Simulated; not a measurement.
**Run report: CF3, energy and gradient calculation**

- system: CF3, multiplicity 2, SMILES F[C](F)F
- method: CCSDT(Q)/B/STO-3G, ROHF

The geometry comes from this level: PBE0-D4/def2-TZVP.

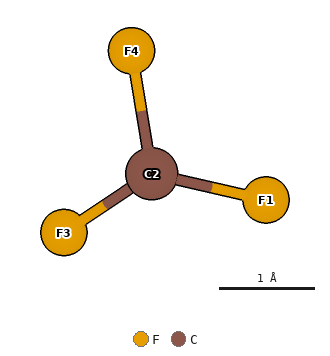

Figure 1. The structure (ball-and-stick view, seen at an oblique angle; atoms are numbered from 1 in the order of the input).

What the run reported

| quantity | value |
| --- | --- |
| outcome | refused by the program |
| hardware | 1 thread of Arm Neoverse V1, 24 GiB of memory available, shared host |

The program refused the input: “the run needs more than the 2.54 GiB of memory given, because the steps of its equations don't fit beside its arrays” The input asks for low accuracy.

The input
```yaml
crystal:
  periodic: [false, false, false]
  atoms:
    - {symbol: F, position_ang: [-1.227500, 0.024900, 0.265400]}
    - {symbol: C, position_ang: [-0.039500, -0.059500, -0.286700]}
    - {symbol: F, position_ang: [0.658900, -1.044900, 0.227300]}
    - {symbol: F, position_ang: [0.608100, 1.079500, -0.205900]}
basis:
  gaussian:
    orbitals: STO-3G
    fitting:
      mean_field: x2c-jfit
output:
  forces: true
  orbitals: {seedname: orbitals}
correlation:
  method: ccsdt_q_b
  frozen_orbitals: {C: 1, F: 1}
accuracy: low
magnetization:
  spin_polarized: false
  initial_magnetization: 1
hamiltonian:
  pseudopotentials:
    relativity: none
```

Launched with:
```bash
dft run in.yaml --threads 1 --pin off --max-ram 2610MiB --events-out events.jsonl --progress --plain --runs-dir runs
```

What the program printed
```
Functional definition: HF
  name "HF"
  exchange = exact_x
  correlation = 0
280 factors; integrals over basis functions are off by at most 2.7e-3 eV
mean field evaluation 1: about -9016.4975 eV, gradient 3.0e1 eV
mean field evaluation 2: about -9019.4149 eV, gradient 8.4e0 eV
mean field evaluation 4: about -9019.7923 eV, gradient 4.7e-1 eV
mean field evaluation 8: about -9019.4149 eV, gradient 8.4e0 eV
mean field -9019.79359117 eV, -331.4713006400 hartree, gradient 7.7e-6 eV, S^2 0.750000; 0 other end points of the search recorded, 0 dependent functions left out
mean field evaluation 16: about -9019.8271 eV, gradient 2.2e-1 eV
4 core orbitals not correlated: weight in the atoms' cores, before any rotation towards them, 1.000 or more for the frozen orbitals, at most 0.000 for the correlated occupied ones
reference -9019.79359117 eV, -331.4713006400 hartree; 13, 12 occupied and 3, 4 virtual orbitals, 280 factors
Error: the run needs more than the 2.54 GiB of memory given, because the steps of its equations don't fit beside its arrays
```

The run behind this (4 atoms in its input) lasted 52 s of wall time on one thread of Arm Neoverse V1. The machine was shared, and the program was a development build.
